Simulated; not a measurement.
# CmAs: geometry relaxation (part 1 of 2)

The run: geometry relaxation of CmAs (P4/nmm, 4 atoms in the cell). Method and program: DFT PBE+U, scalar-relativistic, plane waves, PAW, Ueff = 4 eV on Cm f, spin-polarised.

The structure was built on a prototype by a generator; it need not be a known phase. It belongs to a series of runs on one base structure; here: volume × 1.040. Figures and captions count atoms from 1; the log counts them from 0 in places.

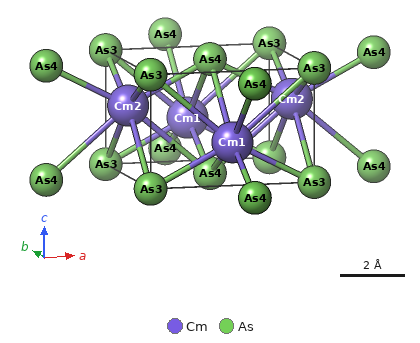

The input geometry (ball-and-stick view of the cell of the calculation, seen slightly off an axis; bonded neighbours outside the cell are drawn too; atoms are numbered from 1 in the order of the input).

### Summary

| quantity | value |
| --- | --- |
| outcome | converged |
| space group (tolerance 0.01 Å) | P4/nmm (129) |
| electrons treated | 66 |
| free energy | −42104.0914 eV |
| Fermi energy | 13.606 eV |
| gap on the k-point mesh | none (metallic) |
| net moment of the cell | 14.16 μB |
| integrated absolute moment | 14.81 μB |
| pressure | −1.91 GPa |
| final volume | 102.78 Å³ |
| largest force (length of the vector) at the end | under 0.001 eV/Å |
| final cell | a = 5.323 Å, b = 5.323 Å, c = 3.627 Å, α = 90.00°, β = 90.00°, γ = 90.00° |
| hardware | 2 threads of Arm Neoverse V1, 24 GiB of memory available, shared host |
| wall time | 1.7 min (CPU time 3.2 min) |
| peak memory | 0.81 GiB |

### Notes

The electronic state found may not be the lowest one. DFT+U on an f shell has many self-consistent states, and spin–orbit coupling is left out here.

### Input file
```yaml
crystal:
  lattice:
    - [5.3268888629, 0.0, 0.0]
    - [0.0, 5.3268888629, 0.0]
    - [0.0, 0.0, 3.6221327332]
  atoms:
    - { symbol: Cm, position: [0.5, 0.0, 0.3782466341], spin: 7.57 }
    - { symbol: Cm, position: [0.0, 0.5, 0.6217533659], spin: 7.57 }
    - { symbol: As, position: [0.0, 0.0, 0.0] }
    - { symbol: As, position: [0.5, 0.5, 0.0] }
basis:
  ecutwfc: 420
  ecutrho_ratio: 4
kpoints:
  mp_grid: { grid: [6, 6, 8] }
hamiltonian:
  xc: pbe
  hubbard:
    sites:
      - { species: Cm, l: f, u_eff: 4.0, starting_ns: start.occupation_matrices }
    ns_hold: { iters: 6 }
scf:
  occupations: { method: gaussian, width: 0.05 }
  lower_state_search: "off"
output:
  forces: true
  stress: true
  eigenvalues: true
  populations: true
  write_density: true
  write_potential: true
  elf: true
  volumetric_format: npy
magnetization:
  spin_polarized: true
relax:
  f_tol: 0.01
  max_steps: 40
  cell: { stress_tol: 0.1, fix: [volume] }
```

Command:
```bash
dft run input.yaml --threads 2 --pin off --max-ram 3072MiB --backend cpu --events-out ev --progress --plain --runs-dir out
```

### Output
```
Cm: projections on atomic orbitals take those of the free atom [Xe 4f14 5d10] 5f7 6s2 6p6 6d1 7s2, of charge +0.00 (hamiltonian.pseudopotentials.projection_atoms); the dataset's partial waves leave at most 1.5e-4 of an orbital's norm unspanned inside its sphere
As: projections on atomic orbitals take those of the free atom [Ar] 3d10 4s2 4p3, of charge +0.00 (hamiltonian.pseudopotentials.projection_atoms); the dataset's partial waves leave at most 1.7e-6 of an orbital's norm unspanned inside its sphere
hamiltonian.hubbard.sites[].starting_ns: atoms 0, 1 take their starting occupation matrices from start.occupation_matrices, whose run converged (SHA-256 )
Engine: dft, aarch64-unknown-linux-gnu
Pseudopotentials: kind: paw
Pseudopotential: Cm, paw, valence charge 18, recommended cutoff 420 eV (normal), Cm.paw
Pseudopotential: As, paw, valence charge 15, recommended cutoff 420 eV (normal), As.paw
Functional definition: PBE
  parameter kappa = 0.804
  parameter beta = 0.06672455060314922
  exchange = pbe_x(kappa = kappa, mu = beta*pi^2/3)
  correlation = pbe_c(beta = beta)
Crystal: 4 atoms, lattice volume = 102.781 Å³
Basis set: ecut = 420 eV, 1981 PW (Γ), exchange–correlation on 72×72×50 points (8 copies of the dense FFT grid, shifted against one another)
Bands: 49, of which v1, the nominal top of the filled ones, is band 33 counted from 1 (32 counted from 0)
Symmetry: 16 space group operations
Space group: P4/nmm (ITA 129), of the structure as read, at distance tolerance 4.7e-5 Å
Magnetic group: BNS 129.411 (UNI 1071), of the structure as read, at distance tolerance 4.7e-5 Å
k-points: 50 of 288
Non-local potential: Cm, projectors of the file, l = 0: 3, l = 1: 2, l = 2: 2, l = 3: 3
Non-local potential: As, projectors of the file, l = 0: 2, l = 1: 2, l = 2: 3, l = 3: 1
PAW form: soft (Blöchl's): semilocal exchange-correlation on the pseudo side does not see the compensation charge
PAW one-centre angular grid: Cm, 590 points (default); XC on 64 Gauss nodes
PAW one-centre angular grid: As, 590 points (default); XC on 64 Gauss nodes
Initial density: superposition of atomic densities (chi_scale 0.1, normalization cell, long waves kept (reshape's long-wave potential 0.00 eV rms))
Starting moments: Σ|m| = 15.14 μB on 2 of 4 sites
Initial wavefunctions: pseudopotential atomic-orbital guess
Functional: x = pbe(κ = 0.804, μ = 0.2195149727645171), c = pbe(β = 0.06672455060314922)
SCF iter   1: F=—  HF=-42102.360890 eV  |F-HF|=—  |Δ(HF+E_count)|=         —  Δρ=1.23e-1 (↑1.23e-1 ↓1.04e-1)  dr2=4.96e0  dr2_m=1.16e1  M=14.483 μB ∫|m|=14.934 μB  β_m=1.00  ethr=3.10e-3  ⟨swp⟩=6.0  Hψ=16036  notcnv=0  defer=12
preconditioner: auto → Kerker (q_TF=auto, 2.534 Å⁻¹)  [metal: Δε(μ)=0.008 eV  Ē_g=12.068 eV  σ=0.050 eV  W_gap=0.09  n_scr=30 (ndim 8)  ℏωp=23.7 eV  f_vac=0.000  D(μ)=2.23/eV (n_scr^D=10)]
spin=Collinear: Kerker preconditioning applied to the charge; magnetization (m = ρ↑ − ρ↓) channel mixes plain (no charge-response kernel on spin).
SCF iter   2: F=—  HF=-42097.761697 eV  |F-HF|=—  |Δ(HF+E_count)|=    4.60e0  Δρ=2.55e-2 (↑2.55e-2 ↓2.19e-2)  dr2=1.46e0  dr2_m=3.10e-1  M=14.192 μB ∫|m|=14.896 μB  β_m=1.00  ethr=3.10e-3  ⟨swp⟩=2.2  Hψ=10278  notcnv=0  defer=382
SCF iter   3: F=—  HF=-42100.167267 eV  |F-HF|=—  |Δ(HF+E_count)|=    2.41e0  Δρ=8.64e-3 (↑8.64e-3 ↓7.75e-3)  dr2=2.00e-1  dr2_m=9.66e-3  M=14.153 μB ∫|m|=14.851 μB  β_m=1.00  ethr=2.20e-3  ⟨swp⟩=2.0  Hψ=7426  notcnv=0  defer=382
SCF iter   4: F=—  HF=-42101.905379 eV  |F-HF|=—  |Δ(HF+E_count)|=    1.74e0  Δρ=3.57e-3 (↑3.57e-3 ↓3.09e-3)  dr2=5.07e-2  dr2_m=3.37e-4  M=14.152 μB ∫|m|=14.814 μB  β_m=1.00  ethr=3.03e-4  ⟨swp⟩=2.6  Hψ=10076  notcnv=0  defer=381
SCF iter   5: F=—  HF=-42103.119830 eV  |F-HF|=—  |Δ(HF+E_count)|=    1.21e0  Δρ=1.66e-3 (↑1.33e-3 ↓1.66e-3)  dr2=1.01e-2  dr2_m=6.02e-5  M=14.152 μB ∫|m|=14.813 μB  β_m=0.30  ethr=7.68e-5  ⟨swp⟩=2.0  Hψ=9068  notcnv=0  defer=381
Mixer restart at iter 5: flushing history
spin-set hold released at iteration 5 (site moments contracting): the magnetisation degrees of freedom join the quasi-Newton model from the next iteration; the mixer history was flushed
SCF iter   6: F=—  HF=-42103.622461 eV  |F-HF|=—  |Δ(HF+E_count)|=   5.03e-1  Δρ=1.73e-3 (↑1.05e-3 ↓1.73e-3)  dr2=8.24e-3  dr2_m=2.11e-4  M=14.153 μB ∫|m|=14.813 μB  β_m=0.63  ethr=1.53e-5  ⟨swp⟩=2.0  Hψ=7635  notcnv=0  defer=381
SCF iter   7: F=—  HF=-42104.088768 eV  |F-HF|=—  |Δ(HF+E_count)|=   4.66e-1  Δρ=5.39e-4 (↑4.12e-4 ↓5.39e-4)  dr2=1.67e-4  dr2_m=1.71e-4  M=14.153 μB ∫|m|=14.819 μB  β_m=0.63  ethr=1.25e-5  ⟨swp⟩=2.5  Hψ=10123  notcnv=0  defer=381
Mixer restart at iter 7: flushing history
SCF iter   8: F=—  HF=-42104.088799 eV  |F-HF|=—  |Δ(HF+E_count)|=         —  Δρ=2.98e-4 (↑2.16e-4 ↓2.98e-4)  dr2=1.26e-4  dr2_m=3.79e-5  M=14.153 μB ∫|m|=14.821 μB  β_m=0.63  ethr=2.53e-7  ⟨swp⟩=2.0  Hψ=8404  notcnv=0  defer=380
SCF iter   9: F=—  HF=-42104.088843 eV  |F-HF|=—  |Δ(HF+E_count)|=   4.47e-5  Δρ=1.41e-4 (↑1.06e-4 ↓1.41e-4)  dr2=2.88e-5  dr2_m=7.90e-6  M=14.153 μB ∫|m|=14.823 μB  β_m=0.82  ethr=1.90e-7  ⟨swp⟩=2.0  Hψ=7502  notcnv=0  defer=380
SCF iter  10: F=—  HF=-42104.088860 eV  |F-HF|=—  |Δ(HF+E_count)|=   1.69e-5  Δρ=3.45e-5 (↑3.33e-5 ↓3.45e-5)  dr2=5.12e-6  dr2_m=2.36e-7  M=14.153 μB ∫|m|=14.825 μB  β_m=0.73  ethr=4.36e-8  ⟨swp⟩=2.0  Hψ=7892  notcnv=0  defer=380
SCF iter  11: F=—  HF=-42104.088858 eV  |F-HF|=—  |Δ(HF+E_count)|=   1.74e-6  Δρ=1.39e-5 (↑1.39e-5 ↓1.39e-5)  dr2=7.25e-7  dr2_m=5.99e-8  M=14.153 μB ∫|m|=14.826 μB  β_m=0.86  ethr=7.75e-9  ⟨swp⟩=2.0  Hψ=7623  notcnv=0  defer=380
SCF iter  12: F=-42104.088859 eV  HF=-42104.088859 eV  |F-HF|=5.15e-9  |Δ(HF+E_count)|=   3.64e-7  Δρ=2.66e-6 (↑2.43e-6 ↓2.66e-6)  dr2=3.37e-8  dr2_m=7.03e-10  M=14.153 μB ∫|m|=14.826 μB  ethr=1.52e-10  ⟨swp⟩=12.0  Hψ=29977  notcnv=0
SCF 1 converged in 12 iterations: F = -42104.088859 eV  dr2 = 3.37e-8
  greatest PAW one-centre occupation: 0.999 electrons in one spin orbital (limit 2), on the As atom at site 3 (counted from 0), in its partial waves of l = 2
relax step   1: F+E_penalty+E_count = -42104.08885883 eV  Δ(F+E_penalty+E_count) = +0.000e0 eV  max|allowed force component| = 6.249e-2 eV/Å  Δτ_max = 0.0000 Å  P = -2.265 GPa  Ω = 102.781 Å³  fix = [volume]  reactions: volume -2.265 GPa  (12 SCF iters, dr2 threshold 1.00e-7 eV, accepted)
Initial density: handed on by an earlier stage of this run
Starting moments: Σ|m| = 15.14 μB on 2 of 4 sites; this step starts from the density that it was given
Initial wavefunctions: those handed on with the density
iter 1 solved again at ethr=2.01e-6 eV; its pass at ethr=3.10e-3 eV (dr2=1.33e-3 eV) is discarded
SCF iter   1: F=—  HF=-42104.053758 eV  |F-HF|=—  |Δ(HF+E_count)|=         —  Δρ=7.96e-3 (↑7.45e-3 ↓7.96e-3)  dr2=1.46e-3  dr2_m=5.57e-2  M=14.154 μB ∫|m|=14.815 μB  β_m=0.30  ethr=2.01e-6  ⟨swp⟩=2.7  Hψ=20741  notcnv=0
preconditioner: auto → Kerker (q_TF=auto, 2.534 Å⁻¹)  [metal: Δε(μ)=0.034 eV  Ē_g=12.416 eV  σ=0.050 eV  W_gap=0.34  n_scr=30 (ndim 8)  ℏωp=23.7 eV  f_vac=0.000  D(μ)=1.34/eV (n_scr^D=4)]
spin=Collinear: Kerker preconditioning applied to the charge; magnetization (m = ρ↑ − ρ↓) channel mixes plain (no charge-response kernel on spin).
SCF iter   2: F=—  HF=-42104.071736 eV  |F-HF|=—  |Δ(HF+E_count)|=   1.80e-2  Δρ=5.76e-3 (↑5.40e-3 ↓5.76e-3)  dr2=8.30e-4  dr2_m=2.92e-2  M=14.154 μB ∫|m|=14.815 μB  β_m=0.65  ethr=2.01e-6  ⟨swp⟩=2.0  Hψ=7860  notcnv=0
SCF iter   3: F=—  HF=-42104.091089 eV  |F-HF|=—  |Δ(HF+E_count)|=   1.94e-2  Δρ=9.17e-5 (↑7.19e-5 ↓9.17e-5)  dr2=1.64e-5  dr2_m=3.74e-6  M=14.152 μB ∫|m|=14.815 μB  β_m=0.80  ethr=1.26e-6  ⟨swp⟩=2.0  Hψ=8499  notcnv=0
SCF iter   4: F=—  HF=-42104.091091 eV  |F-HF|=—  |Δ(HF+E_count)|=   1.89e-6  Δρ=3.56e-5 (↑3.23e-5 ↓3.56e-5)  dr2=3.91e-6  dr2_m=4.59e-7  M=14.152 μB ∫|m|=14.815 μB  β_m=0.85  ethr=2.49e-8  ⟨swp⟩=2.0  Hψ=8104  notcnv=0
SCF iter   5: F=—  HF=-42104.091092 eV  |F-HF|=—  |Δ(HF+E_count)|=   2.43e-7  Δρ=1.55e-5 (↑1.50e-5 ↓1.55e-5)  dr2=1.29e-6  dr2_m=3.90e-8  M=14.152 μB ∫|m|=14.815 μB  β_m=0.75  ethr=5.93e-9  ⟨swp⟩=2.0  Hψ=8007  notcnv=0
SCF iter   6: F=—  HF=-42104.091091 eV  |F-HF|=—  |Δ(HF+E_count)|=   6.57e-7  Δρ=7.52e-6 (↑6.52e-6 ↓7.52e-6)  dr2=3.13e-7  dr2_m=4.45e-9  M=14.152 μB ∫|m|=14.815 μB  β_m=0.88  ethr=1.95e-9  ⟨swp⟩=2.0  Hψ=7999  notcnv=0
SCF iter   7: F=—  HF=-42104.091091 eV  |F-HF|=—  |Δ(HF+E_count)|=   1.64e-8  Δρ=1.61e-6 (↑1.61e-6 ↓1.53e-6)  dr2=1.33e-8  dr2_m=3.57e-10  M=14.152 μB ∫|m|=14.815 μB  β_m=0.88  ethr=3.70e-10  ⟨swp⟩=7.7  Hψ=24267  notcnv=0
Mixer restart at iter 7: flushing history
SCF iter   8: F=—  HF=-42104.091091 eV  |F-HF|=—  |Δ(HF+E_count)|=         —  Δρ=1.50e-6 (↑1.50e-6 ↓1.36e-6)  dr2=8.56e-9  dr2_m=4.34e-10  M=14.152 μB ∫|m|=14.815 μB  β_m=0.88  ethr=2.02e-11  ⟨swp⟩=1.0  Hψ=4900  notcnv=0
SCF iter   9: F=-42104.091094 eV  HF=-42104.091094 eV  |F-HF|=7.41e-8  |Δ(HF+E_count)|=   3.02e-6  Δρ=1.30e-6 (↑7.22e-7 ↓1.30e-6)  dr2=2.56e-9  dr2_m=3.82e-10  M=14.152 μB ∫|m|=14.815 μB  ethr=1.30e-11  ⟨swp⟩=6.2  Hψ=20688  notcnv=0
SCF 2 converged in 9 iterations: F = -42104.091094 eV  dr2 = 2.56e-9
relax step   2: F+E_penalty+E_count = -42104.09109419 eV  Δ(F+E_penalty+E_count) = -2.235e-3 eV  max|allowed force component| = 1.947e-2 eV/Å  Δτ_max = 0.0251 Å  P = -2.012 GPa  Ω = 102.781 Å³  energy of the carried Pulay correction = +3.170e-17 eV  fix = [volume]  reactions: volume -2.012 GPa  (9 SCF iters, dr2 threshold 2.44e-7 eV, accepted)
iter 1 solved again at ethr=5.78e-7 eV; its pass at ethr=3.10e-3 eV (dr2=3.81e-4 eV) is discarded
SCF iter   1: F=—  HF=-42104.081251 eV  |F-HF|=—  |Δ(HF+E_count)|=         —  Δρ=4.16e-3 (↑3.89e-3 ↓4.16e-3)  dr2=3.97e-4  dr2_m=1.52e-2  M=14.158 μB ∫|m|=14.813 μB  β_m=0.30  ethr=5.78e-7  ⟨swp⟩=2.4  Hψ=19551  notcnv=0
preconditioner: auto → Kerker (q_TF=auto, 2.534 Å⁻¹)  [metal: Δε(μ)=0.048 eV  Ē_g=12.416 eV  σ=0.050 eV  W_gap=0.44  n_scr=30 (ndim 8)  ℏωp=23.7 eV  f_vac=0.000  D(μ)=1.21/eV (n_scr^D=4)]
spin=Collinear: Kerker preconditioning applied to the charge; magnetization (m = ρ↑ − ρ↓) channel mixes plain (no charge-response kernel on spin).
SCF iter   2: F=—  HF=-42104.086125 eV  |F-HF|=—  |Δ(HF+E_count)|=   4.87e-3  Δρ=3.01e-3 (↑2.82e-3 ↓3.01e-3)  dr2=2.33e-4  dr2_m=7.94e-3  M=14.158 μB ∫|m|=14.813 μB  β_m=0.65  ethr=5.78e-7  ⟨swp⟩=2.0  Hψ=7807  notcnv=0
SCF iter   3: F=—  HF=-42104.091379 eV  |F-HF|=—  |Δ(HF+E_count)|=   5.25e-3  Δρ=4.76e-5 (↑3.64e-5 ↓4.76e-5)  dr2=5.99e-6  dr2_m=1.00e-6  M=14.157 μB ∫|m|=14.813 μB  β_m=0.82  ethr=3.53e-7  ⟨swp⟩=2.0  Hψ=8212  notcnv=0
SCF iter   4: F=—  HF=-42104.091379 eV  |F-HF|=—  |Δ(HF+E_count)|=   7.83e-8  Δρ=1.82e-5 (↑1.74e-5 ↓1.82e-5)  dr2=1.51e-6  dr2_m=1.19e-7  M=14.157 μB ∫|m|=14.813 μB  β_m=0.91  ethr=9.08e-9  ⟨swp⟩=2.1  Hψ=8127  notcnv=0
SCF iter   5: F=—  HF=-42104.091379 eV  |F-HF|=—  |Δ(HF+E_count)|=   1.49e-9  Δρ=6.75e-6 (↑5.81e-6 ↓6.75e-6)  dr2=3.22e-7  dr2_m=3.58e-9  M=14.157 μB ∫|m|=14.813 μB  β_m=0.84  ethr=2.29e-9  ⟨swp⟩=2.0  Hψ=7998  notcnv=0
SCF iter   6: F=—  HF=-42104.091379 eV  |F-HF|=—  |Δ(HF+E_count)|=   1.36e-7  Δρ=3.49e-6 (↑2.98e-6 ↓3.49e-6)  dr2=9.60e-8  dr2_m=4.27e-10  M=14.157 μB ∫|m|=14.813 μB  β_m=0.85  ethr=4.87e-10  ⟨swp⟩=2.0  Hψ=8003  notcnv=0
SCF iter   7: F=—  HF=-42104.091379 eV  |F-HF|=—  |Δ(HF+E_count)|=   2.84e-8  Δρ=1.17e-6 (↑1.14e-6 ↓1.17e-6)  dr2=1.03e-8  dr2_m=7.65e-11  M=14.157 μB ∫|m|=14.813 μB  β_m=0.85  ethr=3.59e-11  ⟨swp⟩=5.1  Hψ=24880  notcnv=0
Mixer restart at iter 7: flushing history
SCF iter   8: F=—  HF=-42104.091379 eV  |F-HF|=—  |Δ(HF+E_count)|=         —  Δρ=8.77e-7 (↑8.77e-7 ↓7.18e-7)  dr2=3.55e-9  dr2_m=6.67e-11  M=14.157 μB ∫|m|=14.813 μB  β_m=0.85  ethr=1.57e-11  ⟨swp⟩=2.2  Hψ=7624  notcnv=0
SCF iter   9: F=—  HF=-42104.091380 eV  |F-HF|=—  |Δ(HF+E_count)|=   1.79e-6  Δρ=1.26e-6 (↑4.44e-7 ↓1.26e-6)  dr2=1.68e-9  dr2_m=4.44e-10  M=14.157 μB ∫|m|=14.813 μB  β_m=0.93  ethr=5.37e-12  ⟨swp⟩=6.1  Hψ=20159  notcnv=0
SCF iter  10: F=-42104.091381 eV  HF=-42104.091381 eV  |F-HF|=3.62e-9  |Δ(HF+E_count)|=   6.43e-8  Δρ=3.78e-7 (↑2.15e-7 ↓3.78e-7)  dr2=4.07e-10  dr2_m=2.57e-11  M=14.157 μB ∫|m|=14.813 μB  ethr=2.55e-12  ⟨swp⟩=6.0  Hψ=20590  notcnv=0
SCF 3 converged in 10 iterations: F = -42104.091381 eV  dr2 = 4.07e-10
relax step   3: F+E_penalty+E_count = -42104.09138054 eV  Δ(F+E_penalty+E_count) = -2.864e-4 eV  max|allowed force component| = 5.065e-4 eV/Å  Δτ_max = 0.0131 Å  P = -1.908 GPa  Ω = 102.781 Å³  energy of the carried Pulay correction = -7.926e-18 eV  fix = [volume]  reactions: volume -1.908 GPa  (10 SCF iters, dr2 threshold 2.37e-8 eV, accepted)
Initial wavefunctions: pseudopotential atomic-orbital guess (no wavefunctions were taken with the density)
iter 1 solved again at ethr=3.14e-8 eV; its pass at ethr=3.10e-3 eV (dr2=2.08e-5 eV) is discarded
```
